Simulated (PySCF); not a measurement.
## Electronic structure of C₃H₁₀AsCuS (SMILES C[As](C)(C)->[Cu][SH]) in real space

Input

```
{"job": {"kind": "uv", "xc": "CAM-B3LYP", "basis": "def2-SVPD", "ip": false, "nstates": 15}, "charge": 0, "multiplicity": 1}
Cu     0.095841    -0.007310    -2.326372
As     0.061331     0.014861    -0.037246
C     -1.292724     1.110048     0.823627
C     -0.200093    -1.682960     0.869900
C      1.676955     0.658131     0.827896
H     -1.220797     1.030151     1.918028
H     -2.287427     0.778374     0.496229
H     -1.158942     2.157610     0.519773
H     -1.174813    -2.101799     0.582665
H      0.584141    -2.384594     0.554402
H     -0.161448    -1.553739     1.961306
H      2.523473     0.024930     0.527576
H      1.878882     1.686553     0.497458
H      1.570094     0.635385     1.922056
S      0.176758     0.009994    -4.479460
H     -1.105582    -0.409575    -4.591417
```

Command:

```sh
OMP_NUM_THREADS=1 python probes_run.py task.json out
```

Geometry: PBE0-D3(BJ)/def2-SVP.

All numbers below come from CAM-B3LYP/def2-SVPD, SCF density, gas phase in PySCF 2.14.0.

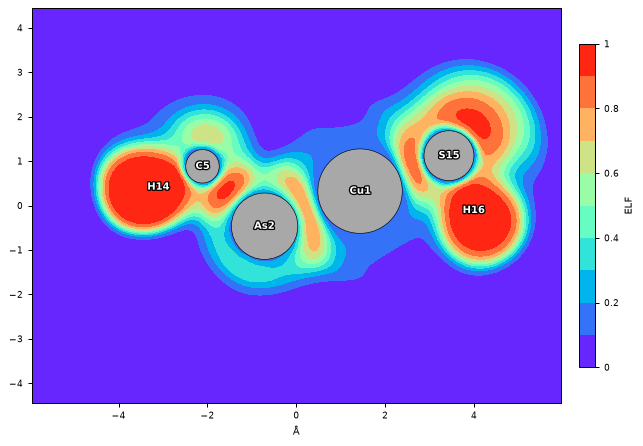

Figure 1. ELF on the plane of atoms Cu1, As2 and C5. Grey discs cover the atomic cores.

Q: Read the bonding off the picture.

A: Atoms in the plane: Cu, As, C, H and S. C–As (1.94 Å): the ELF peaks at about 0.95 between the atoms: a covalent bond. Cu–S (2.15 Å): the ELF peaks at about 0.85 in the valence shell of S, 0.8 Å from its nucleus, and is about 0.55 at the midpoint. Cu–As (2.29 Å): the ELF peaks at about 0.75 between the atoms. C–H (1.10 Å): the ELF climbs to about 1 towards the hydrogen, as it does in any bond to H; an ordinary covalent bond to hydrogen. S–H (1.35 Å): the ELF climbs to about 1 towards the hydrogen.

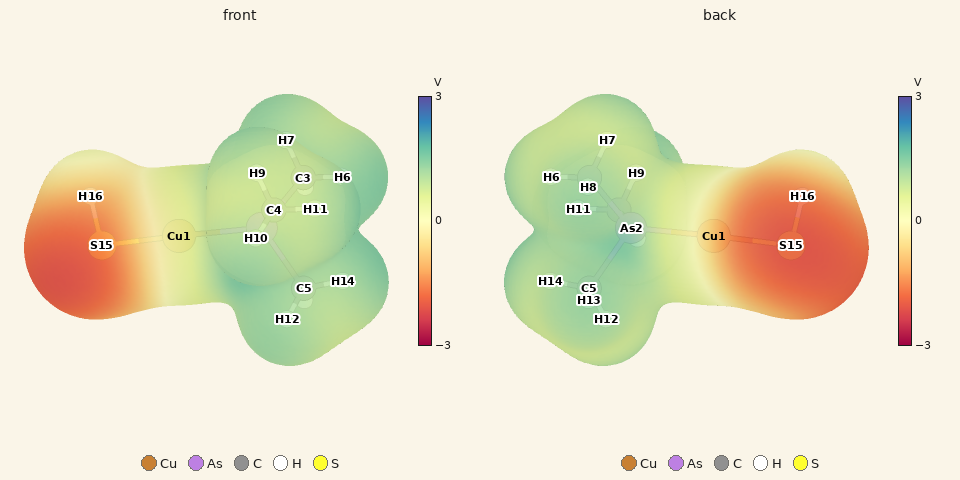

Figure 2. The molecular electrostatic potential painted on the density surface at 0.002 e/bohr³, seen from the front and from behind; the colour scale runs from red (negative) to blue (positive).

Q: Describe the electrostatic potential map.

A: The most negative region (about −2.1 V, or −48 kcal/mol for a unit charge) lies over S15, the most positive (about +1.6 V, or +37 kcal/mol for a unit charge) over As2, H6, H11 and H14.

The TDDFT CAM-B3LYP/def2-SVPD run behind this (16 atoms in its input) needed 3.6 min of wall time on one thread of AMD EPYC, with a peak memory of 1.4 GiB. The host was shared with other jobs.
